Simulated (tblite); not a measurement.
# Geometry relaxation, with input and output: C₄H₁₀AsOSi (part 2 of 4)

Continued. System: C₄H₁₀AsOSi, multiplicity 2. Method: GFN2-xTB geometry optimisation, gas phase (tblite 0.8.0). It belongs to a series of runs on one base structure; here: H removed from sp3 C.

Geometry of the input (Å):
```
C  3.6503  0.2280  0.9137
As 2.0920  -0.9253  0.5938
Si 0.3151  0.1635  -0.3273
C  -1.2237  -0.9024  -0.3666
C  -2.1955  -0.0342  0.3493
C  -1.5497  1.0155  1.1386
O  -0.3386  1.4131  0.6296
H  4.5819  -0.1810  0.5160
H  3.4624  1.2006  0.4176
H  2.5561  -2.1520  -0.2710
H  0.5857  0.7308  -1.6558
H  -1.5202  -1.0556  -1.4181
H  -1.0624  -1.8961  0.0997
H  -2.7811  -0.6850  1.0329
H  -2.9190  0.3908  -0.3737
H  -2.2115  1.9206  1.1273
H  -1.4488  0.7808  2.2335
```

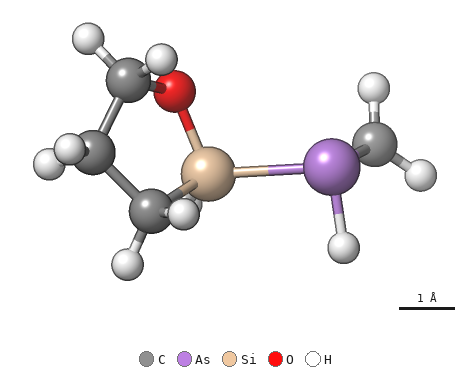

Figure 1. The geometry at step 53 of the log (ball-and-stick view, seen at a tilt).

### Trajectory as extended XYZ, continued
```
17
Properties=species:S:1:pos:R:3:forces:R:3 step=33 energy=-593.00790
C     3.5022    0.2439    0.4393   -0.0140   0.1110   0.0720
As    2.0729   -0.8718    0.8538    0.0690  -0.0240   0.0530
Si    0.3668    0.1524   -0.3616   -0.1430   0.0340  -0.1520
C    -1.1895   -0.9573   -0.3437    0.0040  -0.0140   0.0130
C    -2.2355   -0.0278    0.2674    0.0000  -0.0350  -0.0030
C    -1.5180    0.9896    1.1581   -0.0120  -0.0150  -0.0240
O    -0.2628    1.3078    0.6143    0.0140  -0.0390   0.0120
H     4.4691   -0.1577    0.1781    0.0320   0.0340   0.0190
H     3.5288    1.2111    0.9324    0.0630  -0.1150  -0.0880
H     2.4047   -1.9601   -0.1292   -0.0350   0.0270  -0.0480
H     0.5778    0.8058   -1.6684    0.0270  -0.0410   0.0820
H    -1.5198   -1.3210   -1.3144    0.0580   0.0200   0.0300
H    -1.0209   -1.8335    0.2878   -0.0610   0.0390   0.0360
H    -2.9745   -0.5773    0.8513   -0.0510   0.0350  -0.0170
H    -2.7553    0.5073   -0.5298    0.0600  -0.0130   0.0080
H    -2.0868    1.9201    1.2384   -0.0130  -0.0150   0.0510
H    -1.3662    0.5805    2.1660    0.0010   0.0090  -0.0450
17
Properties=species:S:1:pos:R:3:forces:R:3 step=36 energy=-593.01482
C     3.4924    0.2569    0.4389    0.0770  -0.0020   0.0560
As    2.0757   -0.8691    0.8659   -0.0290   0.0530  -0.0020
Si    0.3599    0.1533   -0.3647    0.0070  -0.0680   0.0330
C    -1.1857   -0.9649   -0.3299   -0.0630  -0.0050   0.0210
C    -2.2339   -0.0208    0.2505   -0.0450   0.0230   0.0160
C    -1.5196    0.9808    1.1571    0.0130   0.0060   0.0210
O    -0.2687    1.3094    0.6104    0.0170   0.0050  -0.0010
H     4.4414   -0.1433    0.1110   -0.0060   0.0670   0.0340
H     3.5570    1.1966    0.9750    0.0450  -0.0520  -0.0820
H     2.4042   -1.9529   -0.1212   -0.0290   0.0250  -0.0640
H     0.5700    0.7995   -1.6675    0.0360   0.0040  -0.0110
H    -1.5048   -1.3498   -1.2948    0.0250  -0.0110   0.0080
H    -1.0268   -1.8219    0.3286   -0.0290   0.0180   0.0180
H    -3.0026   -0.5491    0.8138   -0.0470  -0.0120  -0.0090
H    -2.7188    0.5276   -0.5584    0.0430  -0.0050  -0.0320
H    -2.0880    1.9076    1.2714   -0.0240  -0.0040  -0.0150
H    -1.3587    0.5522    2.1537    0.0080  -0.0420   0.0090
17
Properties=species:S:1:pos:R:3:forces:R:3 step=38 energy=-593.01914
C     3.4943    0.2601    0.4497   -0.0020  -0.0410   0.0100
As    2.0740   -0.8626    0.8734    0.0180  -0.0200  -0.0710
Si    0.3553    0.1477   -0.3666    0.0410   0.0210   0.0960
C    -1.1888   -0.9700   -0.3182   -0.0380   0.0000   0.0180
C    -2.2370   -0.0140    0.2409   -0.0170   0.0180   0.0050
C    -1.5189    0.9756    1.1593   -0.0260  -0.0190   0.0060
O    -0.2703    1.3108    0.6073   -0.0440  -0.0480  -0.0030
H     4.4253   -0.1244    0.0671    0.0630  -0.0040   0.0030
H     3.5824    1.1879    0.9952    0.0180   0.0430  -0.0100
H     2.3991   -1.9485   -0.1240   -0.0410   0.0950   0.0070
H     0.5693    0.7953   -1.6690    0.0200  -0.0140   0.0010
H    -1.4928   -1.3701   -1.2812   -0.0280  -0.0270   0.0140
H    -1.0346   -1.8131    0.3585   -0.0210  -0.0010   0.0070
H    -3.0272   -0.5313    0.7880    0.0020   0.0260  -0.0370
H    -2.6902    0.5415   -0.5818    0.0150   0.0010   0.0060
H    -2.0925    1.8976    1.2923    0.0230  -0.0050  -0.0310
H    -1.3543    0.5296    2.1487    0.0160  -0.0250  -0.0190
17
Properties=species:S:1:pos:R:3:forces:R:3 step=41 energy=-593.02251
C     3.4985    0.2634    0.4578    0.0390   0.0120  -0.0150
As    2.0747   -0.8540    0.8766    0.0330  -0.0020   0.0480
Si    0.3527    0.1423   -0.3589   -0.0060   0.0150  -0.0160
C    -1.1946   -0.9771   -0.3024    0.0540   0.0030  -0.0110
C    -2.2415   -0.0049    0.2272    0.0200  -0.0110  -0.0350
C    -1.5223    0.9651    1.1613   -0.0110  -0.0140   0.0010
O    -0.2783    1.3074    0.6052   -0.0090   0.0290   0.0200
H     4.4088   -0.1019    0.0106    0.0300  -0.0240   0.0140
H     3.6144    1.1761    1.0238    0.0000   0.0260  -0.0100
H     2.3867   -1.9276   -0.1247   -0.0080   0.0130  -0.0610
H     0.5700    0.7870   -1.6662   -0.0010  -0.0430   0.0480
H    -1.4833   -1.4006   -1.2608   -0.0550  -0.0150   0.0440
H    -1.0457   -1.8013    0.3983   -0.0240  -0.0160  -0.0040
H    -3.0584   -0.5043    0.7491   -0.0090   0.0100  -0.0190
H    -2.6517    0.5604   -0.6101   -0.0300   0.0270   0.0020
H    -2.0917    1.8853    1.3152    0.0050   0.0080  -0.0130
H    -1.3455    0.4967    2.1376   -0.0270  -0.0180   0.0070
17
Properties=species:S:1:pos:R:3:forces:R:3 step=43 energy=-593.02484
C     3.5067    0.2624    0.4599   -0.0170   0.0450  -0.0010
As    2.0803   -0.8554    0.8757    0.0400   0.0500   0.0780
Si    0.3538    0.1429   -0.3506   -0.0320  -0.0310  -0.0020
C    -1.1944   -0.9768   -0.2984    0.0110  -0.0240  -0.0060
C    -2.2432   -0.0029    0.2236    0.0230  -0.0050  -0.0150
C    -1.5268    0.9624    1.1628    0.0220   0.0080  -0.0250
O    -0.2842    1.3090    0.6066    0.0380   0.0290   0.0190
H     4.4149   -0.1022    0.0112    0.0630  -0.0430  -0.0030
H     3.6224    1.1806    1.0185   -0.0120  -0.0070  -0.0100
H     2.3843   -1.9157   -0.1366    0.0100  -0.0270  -0.0830
H     0.5722    0.7782   -1.6591    0.0040  -0.0140   0.0060
H    -1.4870   -1.4065   -1.2520   -0.0290   0.0010  -0.0080
H    -1.0552   -1.8014    0.4031    0.0070  -0.0090   0.0290
H    -3.0645   -0.4988    0.7403   -0.0260  -0.0130  -0.0100
H    -2.6478    0.5649   -0.6143   -0.0230   0.0290  -0.0130
H    -2.0929    1.8846    1.3137   -0.0190  -0.0060   0.0400
H    -1.3455    0.4868    2.1352   -0.0600   0.0180   0.0050
17
Properties=species:S:1:pos:R:3:forces:R:3 step=45 energy=-593.02686
C     3.5136    0.2635    0.4584   -0.0160   0.0370  -0.0120
As    2.0880   -0.8557    0.8779    0.0340   0.0160  -0.0140
Si    0.3539    0.1421   -0.3434    0.0010  -0.0370   0.0360
C    -1.1937   -0.9773   -0.2969   -0.0600  -0.0330   0.0070
C    -2.2435   -0.0023    0.2214   -0.0240   0.0130   0.0080
C    -1.5291    0.9622    1.1626    0.0090   0.0280  -0.0130
O    -0.2860    1.3123    0.6093    0.0380  -0.0270   0.0110
H     4.4265   -0.1083    0.0233    0.0450  -0.0320   0.0040
H     3.6261    1.1879    1.0078   -0.0140  -0.0200  -0.0050
H     2.3833   -1.9087   -0.1535    0.0050   0.0160  -0.0090
H     0.5757    0.7704   -1.6523    0.0080   0.0060  -0.0240
H    -1.4934   -1.4073   -1.2476    0.0090   0.0030  -0.0490
H    -1.0636   -1.8047    0.4036    0.0310   0.0100   0.0390
H    -3.0664   -0.4980    0.7373   -0.0060  -0.0080  -0.0140
H    -2.6516    0.5673   -0.6148    0.0160   0.0030  -0.0060
H    -2.0954    1.8848    1.3114   -0.0230  -0.0160   0.0550
H    -1.3515    0.4838    2.1351   -0.0530   0.0420  -0.0140
17
Properties=species:S:1:pos:R:3:forces:R:3 step=48 energy=-593.02930
C     3.5211    0.2708    0.4466    0.0010  -0.0120  -0.0230
As    2.1018   -0.8520    0.8779   -0.0060  -0.0310  -0.0670
Si    0.3530    0.1338   -0.3303    0.0090  -0.0010  -0.0280
C    -1.2001   -0.9827   -0.2915    0.0040   0.0230  -0.0020
C    -2.2468    0.0010    0.2168   -0.0160   0.0070   0.0010
C    -1.5323    0.9629    1.1604   -0.0270   0.0000   0.0280
O    -0.2856    1.3113    0.6144   -0.0130  -0.0520   0.0170
H     4.4397   -0.1162    0.0347    0.0320  -0.0050   0.0020
H     3.6353    1.1907    1.0007   -0.0010   0.0260   0.0090
H     2.3812   -1.8917   -0.1747    0.0140   0.0130   0.0350
H     0.5813    0.7594   -1.6426   -0.0040  -0.0150   0.0090
H    -1.4964   -1.4125   -1.2445    0.0290  -0.0040   0.0030
H    -1.0732   -1.8052    0.4165    0.0010   0.0170  -0.0010
H    -3.0751   -0.4924    0.7259   -0.0160   0.0080   0.0080
H    -2.6476    0.5728   -0.6211    0.0220  -0.0040  -0.0270
H    -2.1000    1.8821    1.3198   -0.0150   0.0210   0.0030
H    -1.3632    0.4799    2.1305   -0.0130   0.0110   0.0330
17
Properties=species:S:1:pos:R:3:forces:R:3 step=50 energy=-593.03034
C     3.5256    0.2723    0.4407    0.0020  -0.0210  -0.0190
As    2.1076   -0.8539    0.8716   -0.0170   0.0210  -0.0040
Si    0.3533    0.1301   -0.3258   -0.0220   0.0110  -0.0280
C    -1.2035   -0.9825   -0.2897    0.0440   0.0200  -0.0020
C    -2.2501    0.0027    0.2167    0.0180  -0.0090  -0.0100
C    -1.5364    0.9646    1.1615   -0.0190  -0.0270   0.0120
O    -0.2865    1.3073    0.6182   -0.0230  -0.0210   0.0310
H     4.4489   -0.1217    0.0450    0.0250   0.0080   0.0020
H     3.6368    1.1938    0.9936   -0.0030   0.0150   0.0030
H     2.3846   -1.8845   -0.1821    0.0300  -0.0430  -0.0170
H     0.5830    0.7535   -1.6384   -0.0040  -0.0080   0.0000
H    -1.4948   -1.4121   -1.2449    0.0170   0.0000   0.0250
H    -1.0767   -1.8042    0.4190   -0.0120   0.0090  -0.0050
H    -3.0782   -0.4916    0.7245   -0.0310   0.0170   0.0050
H    -2.6459    0.5730   -0.6239    0.0000   0.0080  -0.0240
H    -2.1047    1.8837    1.3222    0.0090   0.0210  -0.0210
H    -1.3698    0.4815    2.1314   -0.0140  -0.0010   0.0510
17
Properties=species:S:1:pos:R:3:forces:R:3 step=53 energy=-593.03200
C     3.5356    0.2707    0.4333    0.0250   0.0090  -0.0120
As    2.1150   -0.8565    0.8584    0.0090   0.0260   0.0120
Si    0.3518    0.1278   -0.3217   -0.0020   0.0340   0.0290
C    -1.2045   -0.9791   -0.2886   -0.0150  -0.0260   0.0130
C    -2.2544    0.0031    0.2179   -0.0060  -0.0120  -0.0020
C    -1.5451    0.9657    1.1661    0.0000  -0.0120  -0.0010
O    -0.2896    1.2990    0.6291    0.0110   0.0180   0.0410
H     4.4717   -0.1310    0.0725   -0.0160   0.0180   0.0110
H     3.6352    1.2036    0.9730   -0.0190  -0.0390  -0.0160
H     2.3952   -1.8834   -0.1988    0.0230  -0.0400  -0.0130
H     0.5860    0.7443   -1.6341   -0.0120   0.0260  -0.0350
H    -1.4916   -1.4061   -1.2454   -0.0030  -0.0050  -0.0020
H    -1.0837   -1.8039    0.4161    0.0070  -0.0090   0.0190
H    -3.0821   -0.4918    0.7279   -0.0120   0.0190  -0.0350
H    -2.6494    0.5709   -0.6265    0.0030   0.0040   0.0280
H    -2.1116    1.8891    1.3181    0.0360  -0.0150  -0.0330
H    -1.3856    0.4895    2.1422   -0.0310   0.0020  -0.0030
17
Properties=species:S:1:pos:R:3:forces:R:3 step=55 energy=-593.03315
C     3.5418    0.2714    0.4268    0.0120   0.0090  -0.0090
As    2.1198   -0.8539    0.8519    0.0310  -0.0390  -0.0320
Si    0.3494    0.1290   -0.3181    0.0280   0.0210   0.0160
C    -1.2050   -0.9800   -0.2851   -0.0330  -0.0140   0.0110
C    -2.2566    0.0034    0.2156   -0.0190   0.0090   0.0120
C    -1.5506    0.9629    1.1691    0.0140   0.0220   0.0070
O    -0.2915    1.2942    0.6399    0.0440   0.0120   0.0250
H     4.4822   -0.1322    0.0795   -0.0190   0.0150   0.0090
H     3.6362    1.2045    0.9665   -0.0110  -0.0220  -0.0140
H     2.4030   -1.8855   -0.2080   -0.0030   0.0120   0.0370
H     0.5859    0.7404   -1.6342   -0.0300   0.0290  -0.0100
H    -1.4881   -1.4075   -1.2426   -0.0090  -0.0160  -0.0010
H    -1.0874   -1.8027    0.4224    0.0140  -0.0130   0.0140
H    -3.0907   -0.4856    0.7212    0.0000  -0.0050  -0.0400
H    -2.6460    0.5733   -0.6304    0.0160   0.0020   0.0330
H    -2.1116    1.8899    1.3167    0.0030  -0.0090  -0.0300
H    -1.3977    0.4905    2.1485   -0.0370  -0.0140  -0.0290
17
Properties=species:S:1:pos:R:3:forces:R:3 step=57 energy=-593.03435
C     3.5479    0.2736    0.4177   -0.0140  -0.0110   0.0000
As    2.1273   -0.8524    0.8447    0.0190  -0.0510  -0.0300
Si    0.3483    0.1312   -0.3131    0.0150  -0.0250  -0.0170
C    -1.2073   -0.9823   -0.2797    0.0120   0.0180   0.0030
C    -2.2596    0.0049    0.2125    0.0150   0.0190   0.0090
C    -1.5556    0.9603    1.1721    0.0210   0.0270   0.0000
O    -0.2906    1.2893    0.6542    0.0410  -0.0150   0.0090
H     4.4908   -0.1319    0.0802   -0.0080   0.0180   0.0040
H     3.6373    1.2025    0.9641    0.0090   0.0120  -0.0140
H     2.4106   -1.8855   -0.2140   -0.0140   0.0170   0.0320
H     0.5825    0.7381   -1.6349   -0.0470   0.0220   0.0350
H    -1.4847   -1.4139   -1.2379   -0.0120  -0.0130   0.0290
H    -1.0898   -1.8007    0.4337    0.0020   0.0020  -0.0080
H    -3.1032   -0.4774    0.7076    0.0090  -0.0230  -0.0170
H    -2.6376    0.5787   -0.6351    0.0140   0.0100   0.0030
H    -2.1109    1.8899    1.3153   -0.0330   0.0160  -0.0220
H    -1.4125    0.4877    2.1521   -0.0310  -0.0250  -0.0160
17
Properties=species:S:1:pos:R:3:forces:R:3 step=60 energy=-593.03628
C     3.5562    0.2746    0.4065   -0.0100  -0.0090   0.0070
As    2.1402   -0.8574    0.8320   -0.0350   0.0300   0.0510
Si    0.3494    0.1308   -0.3073   -0.0120  -0.0510   0.0120
C    -1.2083   -0.9827   -0.2720    0.0310   0.0060  -0.0040
C    -2.2612    0.0094    0.2096    0.0370   0.0030  -0.0310
C    -1.5604    0.9605    1.1765   -0.0140  -0.0140  -0.0190
O    -0.2834    1.2786    0.6776   -0.0170  -0.0530   0.0100
H     4.5052   -0.1291    0.0843   -0.0040   0.0130  -0.0060
H     3.6382    1.2032    0.9551    0.0050   0.0120  -0.0190
H     2.4200   -1.8861   -0.2210    0.0070  -0.0410  -0.0500
H     0.5701    0.7395   -1.6319   -0.0460   0.0240   0.0470
H    -1.4832   -1.4240   -1.2267   -0.0110   0.0070   0.0220
H    -1.0927   -1.7978    0.4464   -0.0040   0.0280  -0.0020
H    -3.1178   -0.4701    0.6870    0.0570   0.0010   0.0120
H    -2.6250    0.5877   -0.6404    0.0150   0.0130  -0.0330
H    -2.1145    1.8932    1.3075    0.0030   0.0110   0.0020
H    -1.4398    0.4818    2.1563    0.0000   0.0190   0.0010
17
Properties=species:S:1:pos:R:3:forces:R:3 step=62 energy=-593.03830
C     3.5621    0.2752    0.3983    0.0150   0.0110   0.0080
As    2.1494   -0.8610    0.8231   -0.0300   0.0250   0.0560
Si    0.3499    0.1251   -0.3015    0.0100   0.0010   0.0550
C    -1.2060   -0.9828   -0.2646   -0.0340  -0.0340  -0.0110
C    -2.2589    0.0151    0.2031   -0.0130  -0.0080  -0.0440
C    -1.5651    0.9601    1.1796   -0.0350  -0.0330  -0.0110
O    -0.2764    1.2631    0.7004   -0.0380  -0.0380   0.0240
H     4.5166   -0.1232    0.0846   -0.0180  -0.0060  -0.0140
H     3.6417    1.2054    0.9457   -0.0200   0.0020  -0.0190
H     2.4278   -1.8908   -0.2306    0.0100  -0.0250  -0.0480
H     0.5520    0.7441   -1.6229   -0.0290   0.0290   0.0180
H    -1.4832   -1.4345   -1.2122   -0.0040   0.0020  -0.0380
H    -1.0963   -1.7925    0.4599    0.0000   0.0230   0.0330
H    -3.1255   -0.4625    0.6663    0.0770   0.0210   0.0150
H    -2.6099    0.5986   -0.6495    0.0310  -0.0120  -0.0340
H    -2.1182    1.8964    1.3002    0.0610  -0.0160   0.0090
H    -1.4670    0.4761    2.1597    0.0160   0.0580   0.0010
17
Properties=species:S:1:pos:R:3:forces:R:3 step=65 energy=-593.04174
C     3.5740    0.2806    0.3810   -0.0070  -0.0150   0.0120
As    2.1666   -0.8623    0.8115    0.0360  -0.0530  -0.0110
Si    0.3492    0.1145   -0.2828    0.0110   0.0360   0.0180
C    -1.2066   -0.9894   -0.2497   -0.0220  -0.0180  -0.0210
C    -2.2562    0.0260    0.1817   -0.0120  -0.0050   0.0020
C    -1.5789    0.9522    1.1836    0.0250   0.0000   0.0120
O    -0.2698    1.2286    0.7482    0.0140   0.0270   0.0200
H     4.5319   -0.1114    0.0685   -0.0360  -0.0160  -0.0150
H     3.6504    1.2058    0.9364   -0.0200   0.0260  -0.0160
H     2.4415   -1.8951   -0.2516   -0.0130   0.0540   0.0200
H     0.5148    0.7530   -1.6013   -0.0010   0.0190   0.0120
H    -1.4806   -1.4621   -1.1869    0.0160  -0.0220  -0.0530
H    -1.1048   -1.7762    0.5004   -0.0330   0.0010   0.0170
H    -3.1399   -0.4384    0.6198   -0.0140   0.0000   0.0100
H    -2.5677    0.6214   -0.6784    0.0220  -0.0510  -0.0270
H    -2.1156    1.8987    1.2950    0.0450  -0.0010  -0.0100
H    -1.5152    0.4661    2.1642   -0.0110   0.0200   0.0300
17
Properties=species:S:1:pos:R:3:forces:R:3 step=67 energy=-593.04318
C     3.5801    0.2815    0.3738   -0.0460  -0.0120   0.0200
As    2.1773   -0.8670    0.8060    0.0070  -0.0140  -0.0010
Si    0.3498    0.1125   -0.2723   -0.0120  -0.0150  -0.0110
C    -1.2090   -0.9934   -0.2455    0.0440   0.0080  -0.0060
C    -2.2560    0.0295    0.1732    0.0290  -0.0060   0.0200
C    -1.5843    0.9485    1.1862    0.0370   0.0120   0.0080
O    -0.2660    1.2135    0.7733    0.0350   0.0200   0.0050
H     4.5390   -0.1086    0.0648   -0.0100  -0.0170  -0.0220
H     3.6501    1.2086    0.9272   -0.0120   0.0190  -0.0180
H     2.4471   -1.8932   -0.2615   -0.0040   0.0340  -0.0030
H     0.4984    0.7593   -1.5910    0.0110   0.0100   0.0300
H    -1.4789   -1.4747   -1.1811    0.0300  -0.0060   0.0030
H    -1.1112   -1.7688    0.5177   -0.0400  -0.0100  -0.0240
H    -3.1463   -0.4290    0.6021   -0.0460  -0.0010  -0.0010
H    -2.5485    0.6264   -0.6921   -0.0040  -0.0380  -0.0130
H    -2.1099    1.9009    1.2896    0.0050   0.0230  -0.0120
H    -1.5387    0.4660    2.1692   -0.0230  -0.0060   0.0240
17
Properties=species:S:1:pos:R:3:forces:R:3 step=69 energy=-593.04429
C     3.5806    0.2789    0.3726   -0.0450   0.0200   0.0170
As    2.1823   -0.8740    0.8042   -0.0420   0.0320   0.0200
Si    0.3516    0.1117   -0.2671   -0.0060  -0.0360  -0.0050
C    -1.2079   -0.9945   -0.2471    0.0370   0.0040   0.0250
C    -2.2537    0.0293    0.1725    0.0170  -0.0060   0.0080
C    -1.5834    0.9490    1.1880    0.0010   0.0070  -0.0070
O    -0.2604    1.2069    0.7867    0.0230  -0.0150   0.0060
H     4.5415   -0.1100    0.0707    0.0140  -0.0210  -0.0290
H     3.6443    1.2142    0.9138   -0.0180  -0.0080  -0.0170
H     2.4497   -1.8914   -0.2674    0.0110  -0.0010  -0.0320
H     0.4895    0.7672   -1.5829    0.0240   0.0050   0.0280
H    -1.4777   -1.4772   -1.1832    0.0400   0.0180   0.0350
H    -1.1170   -1.7675    0.5191   -0.0120  -0.0320  -0.0330
H    -3.1457   -0.4292    0.6005   -0.0180   0.0160  -0.0150
H    -2.5437    0.6215   -0.6971   -0.0140  -0.0080   0.0150
H    -2.1044    1.9051    1.2809   -0.0050   0.0230  -0.0080
H    -1.5526    0.4720    2.1752   -0.0070  -0.0010  -0.0080
```

The GFN2-xTB geometry optimisation behind this (17 atoms in its input) took 0.7 s on one thread of Arm Neoverse V2, with a peak memory of 0.18 GiB. The host was shared, so the time is rough.
